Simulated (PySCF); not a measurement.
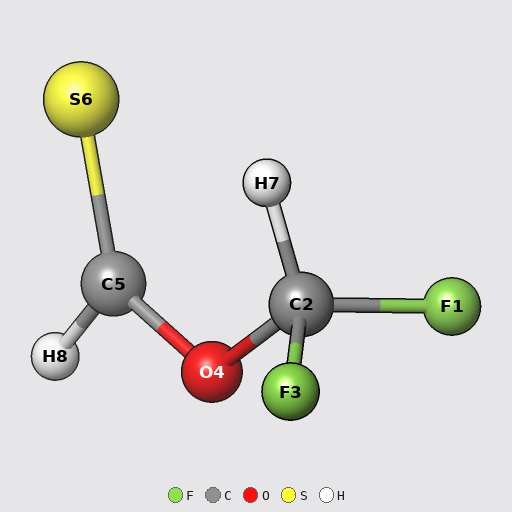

Geometry: an image of a reaction path computed with GFN2-xTB, not a minimum. Properties computed with B3LYP/pcJ-1 indirect spin-spin coupling, non-relativistic, gas phase (PySCF 2.14.0). Isotopes: 13C, 19F, 1H, 17O, 33S.

Give the spin–spin coupling constants of these pairs, with the number of bonds between them: F1/C2, C2/O4, C2/F3, C2/H7, O4/C5, F1/O4, F1/H7, C2/C5, F3/O4, O4/H8, O4/S6, S6/H8, C2/H8, F3/C5.

```tsv
pair	bonds apart	J (Hz)
F1, C2	1	−327.9
C2, O4	1	15.1
C2, F3	1	−324.5
C2, H7	1	228.3
O4, C5	1	39.6
F1, O4	2	−27.1
F1, H7	2	76.4
C2, C5	2	2.9
F3, O4	2	−36.3
O4, H8	2	−31.3
O4, S6	2	7.6
S6, H8	2	4.0
C2, H8	3	8.3
F3, C5	3	3.9
```

Density functionals are unreliable for couplings to fluorine, so those rows may be far off.

Timing: the B3LYP/pcJ-1 indirect spin-spin coupling run behind this (8 atoms in its input) needed 20 s (wall time) on one thread of Intel Xeon 6975P-C, with a peak memory of 0.77 GiB. The host was shared with other jobs, which can slow a run.
